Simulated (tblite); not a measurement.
Geometry relaxation of SiNH₃O (part 1 of 2)

System: SiNH₃O, SMILES N[Si]O.
Method: GFN2-xTB geometry optimisation, gas phase (tblite 0.8.0).

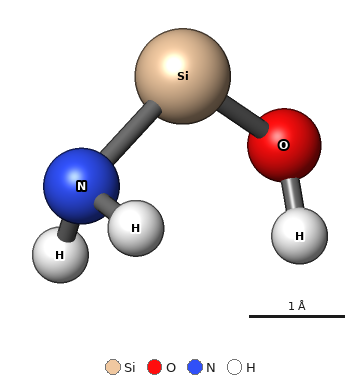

*The input geometry (ball-and-stick view, seen at a tilt).*

Bond lengths as drawn: H–N 1.02 to 1.06 Å, H–O 0.99 Å, N–Si 1.78 Å and O–Si 1.70 Å.

## Key numbers

```tsv
quantity	value
outcome	converged
total energy	−279.2551 eV
hardware	1 CPU thread, shared host
wall time	0.74 s
peak memory	0.18 GiB
```

## The input
```
{"job": {"kind": "relax", "xc": "GFN2-xTB", "basis": "xTB"}, "charge": 0, "multiplicity": 1}
Si     0.314138     1.126382    -0.154535
O      1.710195     0.158041    -0.093137
N     -1.203637     0.198690    -0.160117
H      1.537855    -0.739370     0.279380
H     -1.386803    -0.092078     0.838102
H     -1.013657    -0.646493    -0.706659
```

The first line tells a small driver script what to run in tblite; the rest is the geometry in Å.

Launched with:
```bash
OMP_NUM_THREADS=1 python <driver script> task.json out
```

## The program's output
```
step      E/eV     max force
  0    -278.60721    2.164
  1    -278.74960    1.516
  2    -278.87398    1.065
  3    -278.91689    0.698
  4    -278.93077    0.316
  5    -278.93610    0.191
  6    -278.93852    0.219
  7    -278.94531    0.406
  8    -278.95302    0.452
  9    -278.96161    0.340
 10    -278.96874    0.304
 11    -278.97382    0.276
 12    -278.98086    0.409
 13    -278.99488    1.358
 14    -279.02359    0.855
 15    -279.04050    2.007
 16    -279.09458    0.434
 17    -279.11655    0.858
 18    -279.13464    0.611
 19    -279.14789    0.357
 20    -279.16506    0.716
 21    -279.17477    0.401
 22    -279.18201    0.352
 23    -279.19821    0.308
 24    -279.20549    0.235
 25    -279.21256    0.201
 26    -279.21471    0.201
 27    -279.21905    0.242
 28    -279.22536    0.315
 29    -279.23399    0.366
 30    -279.24134    0.320
 31    -279.24436    0.234
 32    -279.24580    0.172
 33    -279.24714    0.134
 34    -279.24902    0.122
 35    -279.25247    0.109
 36    -279.25399    0.062
 37    -279.25438    0.068
 38    -279.25448    0.048
 39    -279.25455    0.047
 40    -279.25472    0.047
 41    -279.25488    0.047
 42    -279.25505    0.044
 43    -279.25512    0.021
 44    -279.25513    0.005
```

## Trajectory as extended XYZ (Å, eV, eV/Å), 45 frames, from step=0 to step=44
```
6
Properties=species:S:1:pos:R:3:forces:R:3 step=0 energy=-278.60721
Si    0.3141    1.1264   -0.1545    0.6480   0.3550  -0.2200
O     1.7102    0.1580   -0.0931   -1.9690  -0.6640   0.6050
N    -1.2036    0.1987   -0.1601    1.5060  -0.6040   1.3830
H     1.5379   -0.7394    0.2794    0.6070   0.7730  -0.5270
H    -1.3868   -0.0921    0.8381   -0.2000   0.2130  -1.3790
H    -1.0137   -0.6465   -0.7067   -0.5930  -0.0720   0.1390
6
Properties=species:S:1:pos:R:3:forces:R:3 step=1 energy=-278.74960
Si    0.3234    1.1315   -0.1577    0.3640   0.3230  -0.1750
O     1.6821    0.1486   -0.0845   -1.3110   0.3450   0.1280
N    -1.1821    0.1901   -0.1404    1.4800  -0.1950   0.2660
H     1.5465   -0.7283    0.2718    0.3270  -0.3150  -0.0690
H    -1.3897   -0.0890    0.8184   -0.3540  -0.0810  -0.3030
H    -1.0221   -0.6475   -0.7047   -0.5060  -0.0770   0.1530
6
Properties=species:S:1:pos:R:3:forces:R:3 step=2 energy=-278.87398
Si    0.3385    1.1431   -0.1642   -0.2030   0.6080  -0.1410
O     1.6305    0.1524   -0.0761   -0.1520   0.2470   0.0090
N    -1.1298    0.1798   -0.1218    0.9510   0.1240  -0.4640
H     1.5603   -0.7305    0.2656    0.1690  -0.5930   0.0450
H    -1.4008   -0.0895    0.7989   -0.4800  -0.2030   0.5500
H    -1.0407   -0.6502   -0.6994   -0.2840  -0.1830   0.0010
6
Properties=species:S:1:pos:R:3:forces:R:3 step=3 energy=-278.91689
Si    0.3420    1.1605   -0.1700   -0.1910   0.6630  -0.1090
O     1.6030    0.1544   -0.0702    0.3980  -0.0040   0.0520
N    -1.0885    0.1762   -0.1185    0.0890  -0.1980   0.0520
H     1.5708   -0.7385    0.2619    0.0790  -0.3830  -0.0230
H    -1.4146   -0.0925    0.7971   -0.2580   0.0540   0.1000
H    -1.0545   -0.6550   -0.6973   -0.1170  -0.1320  -0.0730
6
Properties=species:S:1:pos:R:3:forces:R:3 step=4 energy=-278.93077
Si    0.3407    1.1772   -0.1738   -0.0100   0.2750  -0.0500
O     1.5996    0.1545   -0.0670    0.3020  -0.0130   0.0930
N    -1.0736    0.1708   -0.1146   -0.0860  -0.2050   0.1000
H     1.5758   -0.7466    0.2599    0.0240  -0.1000  -0.1100
H    -1.4231   -0.0920    0.7962   -0.1850   0.1110   0.0150
H    -1.0613   -0.6587   -0.6977   -0.0450  -0.0680  -0.0490
6
Properties=species:S:1:pos:R:3:forces:R:3 step=5 energy=-278.93610
Si    0.3405    1.1885   -0.1763    0.0630  -0.0890   0.0010
O     1.6029    0.1547   -0.0637    0.1380   0.0600   0.0970
N    -1.0683    0.1648   -0.1116   -0.0240  -0.0710   0.0840
H     1.5784   -0.7516    0.2567   -0.0050   0.0480  -0.1480
H    -1.4304   -0.0898    0.7966   -0.1560   0.1100  -0.0060
H    -1.0650   -0.6614   -0.6986   -0.0170  -0.0580  -0.0270
6
Properties=species:S:1:pos:R:3:forces:R:3 step=6 energy=-278.93852
Si    0.3414    1.1913   -0.1772    0.0680  -0.2070   0.0240
O     1.6066    0.1562   -0.0609    0.0730   0.0840   0.0900
N    -1.0661    0.1616   -0.1093    0.0240  -0.0400   0.0360
H     1.5793   -0.7531    0.2530   -0.0080   0.0860  -0.1540
H    -1.4362   -0.0872    0.7969   -0.1460   0.1010  -0.0120
H    -1.0669   -0.6636   -0.6995   -0.0110  -0.0230   0.0170
6
Properties=species:S:1:pos:R:3:forces:R:3 step=7 energy=-278.94531
Si    0.3452    1.1936   -0.1792    0.0440  -0.3960   0.0790
O     1.6192    0.1629   -0.0505   -0.0580   0.1040   0.0600
N    -1.0588    0.1511   -0.1026    0.1110   0.0290  -0.0170
H     1.5817   -0.7554    0.2383    0.0020   0.1440  -0.1490
H    -1.4568   -0.0771    0.7979   -0.0950   0.0870  -0.0870
H    -1.0725   -0.6700   -0.7008   -0.0050   0.0320   0.1150
6
Properties=species:S:1:pos:R:3:forces:R:3 step=8 energy=-278.95302
Si    0.3506    1.1899   -0.1802    0.0010  -0.4320   0.1310
O     1.6352    0.1734   -0.0361   -0.1440   0.0410   0.0220
N    -1.0478    0.1380   -0.0939    0.1330   0.0410  -0.0240
H     1.5850   -0.7560    0.2166    0.0340   0.1920  -0.1300
H    -1.4851   -0.0622    0.7971   -0.0220   0.0840  -0.2040
H    -1.0799   -0.6779   -0.7005   -0.0020   0.0740   0.2040
6
Properties=species:S:1:pos:R:3:forces:R:3 step=9 energy=-278.96161
Si    0.3570    1.1792   -0.1790   -0.0500  -0.2750   0.1690
O     1.6524    0.1862   -0.0186   -0.1620  -0.0730  -0.0290
N    -1.0331    0.1226   -0.0832    0.0660   0.0040   0.0310
H     1.5897   -0.7538    0.1885    0.0860   0.1830  -0.0870
H    -1.5192   -0.0426    0.7919    0.0610   0.0940  -0.3210
H    -1.0887   -0.6864   -0.6966   -0.0010   0.0660   0.2380
6
Properties=species:S:1:pos:R:3:forces:R:3 step=10 energy=-278.96874
Si    0.3609    1.1667   -0.1749   -0.0860   0.0010   0.1720
O     1.6622    0.1948   -0.0064   -0.0800  -0.1150  -0.0760
N    -1.0210    0.1112   -0.0745   -0.0120  -0.0410   0.0360
H     1.5949   -0.7493    0.1661    0.1220   0.0560  -0.0330
H    -1.5435   -0.0262    0.7822    0.0540   0.1010  -0.2820
H    -1.0955   -0.6920   -0.6895    0.0010  -0.0030   0.1840
6
Properties=species:S:1:pos:R:3:forces:R:3 step=11 energy=-278.97382
Si    0.3627    1.1590   -0.1690   -0.0820   0.2020   0.1690
O     1.6666    0.1998    0.0015    0.0110  -0.1040  -0.1120
N    -1.0096    0.1017   -0.0674   -0.0850  -0.0680   0.0340
H     1.6017   -0.7462    0.1486    0.1320  -0.0590   0.0020
H    -1.5619   -0.0123    0.7703    0.0060   0.1200  -0.1840
H    -1.1014   -0.6968   -0.6810    0.0170  -0.0910   0.0900
6
Properties=species:S:1:pos:R:3:forces:R:3 step=12 energy=-278.98086
Si    0.3652    1.1522   -0.1576   -0.0440   0.3620   0.1840
O     1.6755    0.2084    0.0145    0.0640  -0.1870  -0.1530
N    -0.9890    0.0830   -0.0545   -0.2740  -0.1430   0.1750
H     1.6157   -0.7442    0.1177    0.1440  -0.0430   0.0240
H    -1.5970    0.0140    0.7495    0.0500   0.1780  -0.2130
H    -1.1123   -0.7083   -0.6667    0.0610  -0.1660  -0.0180
6
Properties=species:S:1:pos:R:3:forces:R:3 step=13 energy=-278.99488
Si    0.3692    1.1372   -0.1161    0.0580   0.6330   0.2060
O     1.6970    0.2263    0.0417    0.1150  -0.4700  -0.2600
N    -0.9410    0.0309   -0.0177   -1.0570  -0.2490   0.8160
H     1.6592   -0.7378    0.0354    0.1550   0.1490   0.0780
H    -1.6875    0.0912    0.6829    0.5330   0.2570  -0.5700
H    -1.1388   -0.7427   -0.6232    0.1950  -0.3200  -0.2700
6
Properties=species:S:1:pos:R:3:forces:R:3 step=14 energy=-279.02359
Si    0.3617    1.1341   -0.0810    0.1230   0.5730   0.1870
O     1.6916    0.2206    0.0328    0.1800   0.0540  -0.2470
N    -0.9379    0.0167   -0.0050   -0.4250  -0.0260   0.4680
H     1.6846   -0.7328    0.0145    0.0880  -0.3140   0.0490
H    -1.7004    0.1234    0.6363   -0.1720   0.3450   0.0810
H    -1.1415   -0.7568   -0.5945    0.2050  -0.6330  -0.5370
6
Properties=species:S:1:pos:R:3:forces:R:3 step=15 energy=-279.04050
Si    0.3580    1.1217   -0.0145    0.2290   0.4510   0.1640
O     1.7055    0.2292    0.0404    0.1600  -0.1950  -0.2890
N    -0.9087   -0.0329    0.0380   -1.6400   0.3440   1.1040
H     1.7402   -0.7251   -0.0643    0.0330   0.0140   0.0750
H    -1.7772    0.2133    0.5439    0.8530   0.0630  -0.4680
H    -1.1597   -0.8009   -0.5406    0.3650  -0.6770  -0.5870
6
Properties=species:S:1:pos:R:3:forces:R:3 step=16 energy=-279.09458
Si    0.3553    1.1246    0.0039    0.1340   0.0650   0.1640
O     1.7098    0.2288    0.0260   -0.0490  -0.1940  -0.2670
N    -0.9317   -0.0268    0.0469   -0.3330  -0.1380   0.0880
H     1.7464   -0.7294   -0.0637    0.0090   0.1340   0.0620
H    -1.7722    0.2258    0.5330   -0.1770   0.2250   0.0330
H    -1.1496   -0.8178   -0.5431    0.4160  -0.0910  -0.0810
6
Properties=species:S:1:pos:R:3:forces:R:3 step=17 energy=-279.11655
Si    0.3476    1.1090    0.0929    0.2300  -0.5570   0.0620
O     1.7276    0.2313    0.0066   -0.3790  -0.1120  -0.1960
N    -0.9452   -0.0614    0.0903   -0.6890   0.4860   0.1600
H     1.8024   -0.7224   -0.1295   -0.0780   0.3020   0.0740
H    -1.8319    0.3237    0.4364    0.5240  -0.3770  -0.3230
H    -1.1425   -0.8749   -0.4937    0.3930   0.2580   0.2230
6
Properties=species:S:1:pos:R:3:forces:R:3 step=18 energy=-279.13464
Si    0.3486    1.1062    0.0866    0.0550  -0.4360   0.0770
O     1.7208    0.2256   -0.0056   -0.3250   0.2640  -0.1240
N    -0.9612   -0.0465    0.0768    0.5620   0.1940  -0.1410
H     1.7904   -0.7216   -0.1073   -0.0270  -0.1760  -0.0070
H    -1.8135    0.3059    0.4552   -0.5110   0.0190   0.0290
H    -1.1269   -0.8645   -0.5026    0.2460   0.1360   0.1660
6
Properties=species:S:1:pos:R:3:forces:R:3 step=19 energy=-279.14789
Si    0.3479    1.0971    0.1076   -0.0070  -0.2630   0.0740
O     1.7145    0.2259   -0.0145   -0.1460   0.1370  -0.1110
N    -0.9614   -0.0476    0.0850    0.2910   0.1830  -0.0980
H     1.8024   -0.7205   -0.1178   -0.0420  -0.1480  -0.0150
H    -1.8251    0.3232    0.4310   -0.3400  -0.0750  -0.0430
H    -1.1202   -0.8728   -0.4884    0.2440   0.1660   0.1930
6
Properties=species:S:1:pos:R:3:forces:R:3 step=20 energy=-279.16506
Si    0.3410    1.0612    0.1959    0.0660   0.0990   0.0630
O     1.6996    0.2242   -0.0551    0.1190  -0.0850  -0.0330
N    -0.9745   -0.0491    0.1139   -0.5400   0.3890   0.0160
H     1.8473   -0.7175   -0.1577   -0.1090  -0.0520  -0.0490
H    -1.8704    0.3905    0.3355    0.3590  -0.5730  -0.2330
H    -1.0848   -0.9042   -0.4294    0.1050   0.2220   0.2360
6
Properties=species:S:1:pos:R:3:forces:R:3 step=21 energy=-279.17477
Si    0.3431    1.0639    0.1800   -0.0390   0.3800   0.1220
O     1.6923    0.2229   -0.0557    0.3170  -0.2080  -0.0740
N    -0.9728   -0.0365    0.1030   -0.0900   0.0500  -0.0630
H     1.8343   -0.7214   -0.1415   -0.0900  -0.0730  -0.0580
H    -1.8585    0.3652    0.3541   -0.2200  -0.1970  -0.0700
H    -1.0803   -0.8890   -0.4368    0.1210   0.0490   0.1430
6
Properties=species:S:1:pos:R:3:forces:R:3 step=22 energy=-279.18201
Si    0.3420    1.0624    0.1961    0.0840   0.2790   0.0900
O     1.6922    0.2194   -0.0663    0.1630  -0.0430  -0.0220
N    -0.9785   -0.0313    0.1040    0.0750   0.0500  -0.0720
H     1.8380   -0.7230   -0.1451   -0.0950  -0.1400  -0.0720
H    -1.8663    0.3685    0.3398   -0.3110  -0.1600  -0.0430
H    -1.0693   -0.8908   -0.4255    0.0840   0.0140   0.1190
6
Properties=species:S:1:pos:R:3:forces:R:3 step=23 energy=-279.19821
Si    0.3440    1.0577    0.2576    0.3020   0.0520  -0.0270
O     1.6851    0.2092   -0.1042   -0.1070   0.0900   0.1270
N    -0.9929   -0.0092    0.1108    0.1780   0.0520  -0.0720
H     1.8518   -0.7329   -0.1627   -0.1690  -0.0360  -0.0860
H    -1.9026    0.3763    0.2783   -0.2160  -0.1320  -0.0170
H    -1.0273   -0.8960   -0.3767    0.0120  -0.0250   0.0750
6
Properties=species:S:1:pos:R:3:forces:R:3 step=24 energy=-279.20549
Si    0.3508    1.0650    0.2597    0.2150  -0.0030  -0.0390
O     1.6847    0.2057   -0.1067   -0.1210   0.1140   0.1350
N    -0.9912    0.0014    0.1069    0.2050   0.1100  -0.0300
H     1.8434   -0.7376   -0.1630   -0.1690  -0.0420  -0.0870
H    -1.9114    0.3592    0.2742   -0.1940  -0.0180   0.0230
H    -1.0182   -0.8887   -0.3681    0.0640  -0.1600  -0.0020
```

Hardware used: one thread of Arm Neoverse N1. The machine was shared with other jobs.
